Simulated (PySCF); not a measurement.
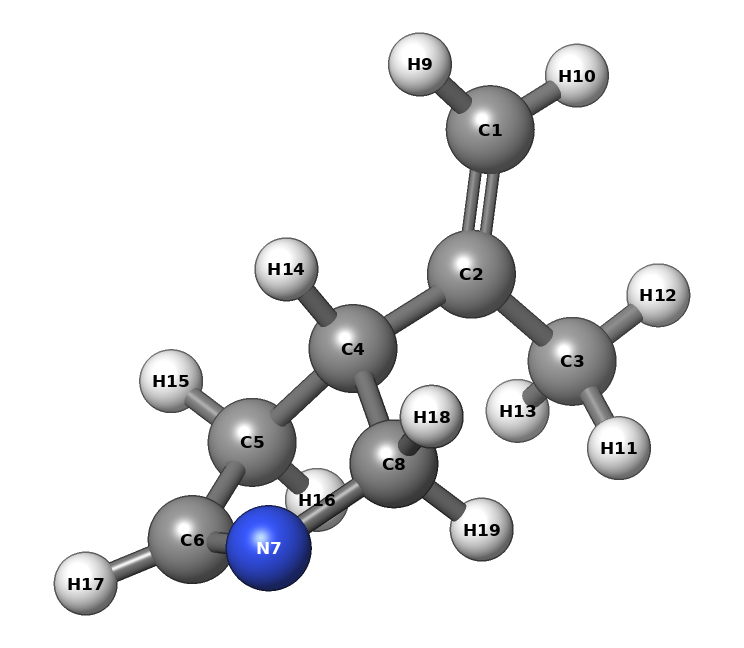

Charge −1, doublet. The computed structure is the end point of a GFN2-xTB optimisation. No frequency run is at hand to confirm it as a minimum. Method: UKS B3LYP, pcH-1 on C H N, non-relativistic (PySCF 2.14.0). Fermi-contact and spin-dipolar terms alone, no spin-orbit part.

Question. Which nucleus has the largest dipolar (anisotropic) hyperfine coupling?

Answer. 13C at C6: principal values −29.6, −27.9, 57.5 MHz.

List the isotropic and dipolar parts for the nuclei with the largest dipolar parts, one of each equivalent set.

| atom | isotope | a_iso (MHz) | dipolar part (MHz) |
| --- | --- | --- | --- |
| C6 | 13C | 27.3 | −29.6, −27.9, 57.5 |
| C1 | 13C | 14.6 | −18.3, −17.6, 35.8 |
| N7 | 14N | 10.4 | −14.3, −13.4, 27.7 |
| C2 | 13C | 5.3 | −11.9, −10.7, 22.6 |
| H17 | 1H | −15.7 | −15.2, 0.7, 14.6 |
| H10 | 1H | −15.2 | −9.7, 0.9, 8.8 |
| H9 | 1H | −15.0 | −8.6, 0.6, 8.1 |
| H18 | 1H | 6.3 | −2.6, −2.0, 4.6 |

Run time: the PySCF run behind this (19 atoms in its input) needed 1.8 min of wall time on one thread of Arm Neoverse V1, with a peak memory of 0.97 GiB. The host was shared with other jobs, which can slow a run.
